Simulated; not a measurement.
```sh
dft run in.yaml --threads 2 --pin off --events-out ev --progress --plain --max-ram 4352MiB
```

```yaml
crystal:
  periodic: [false, false, false]
  atoms:
    - {symbol: B, position_ang: [-0.369734, -0.239550, -0.090001]}
    - {symbol: B, position_ang: [0.553960, 1.241889, -0.432559]}
    - {symbol: O, position_ang: [0.161081, -1.082452, 0.820982]}
    - {symbol: H, position_ang: [-1.418856, -0.507794, -0.625800]}
    - {symbol: H, position_ang: [-0.360684, -1.874543, 0.985223]}
basis:
  gaussian: {orbitals: def2-TZVPP}
hamiltonian: {xc: {name: wB97M-V}}
```

Work out the structure from the coordinates.

The molecule is B2H2O. This geometry has Cs symmetry. All atoms lie on one plane. Coordination: 1 B trigonal planar; 1 O bent.

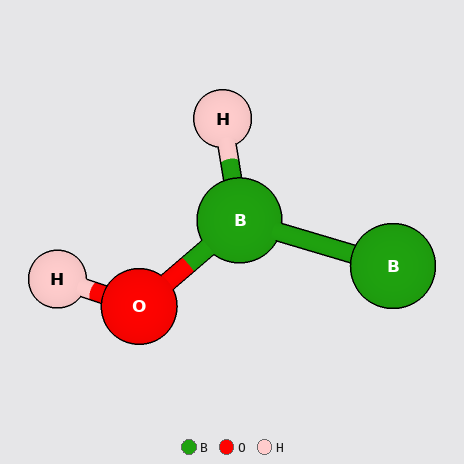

Run time: the wB97M-V/def2-TZVPP run behind this (5 atoms in its input) took 2.8 s on 2 threads of Arm Neoverse V2. The host was shared, and the program was a development build.
